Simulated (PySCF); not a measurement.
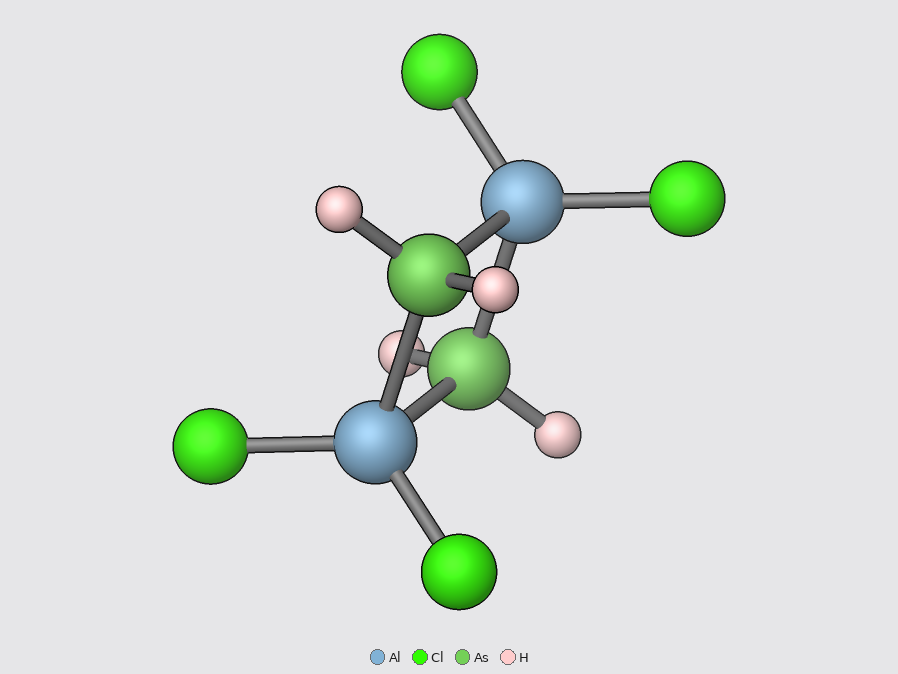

Source: calculation with PySCF.

Rendered structure (ball-and-stick style). Every bond is drawn as one stick, whatever its order.

What does the picture show?

The molecule is Al2As2Cl4H4.

The PBE0-D3(BJ)/def2-SVP geometry optimisation behind this (12 atoms in its input) took 7.3 min on one thread of Arm Neoverse V1, with a peak memory of 1.3 GiB. The host was shared with other jobs, which can slow a run.
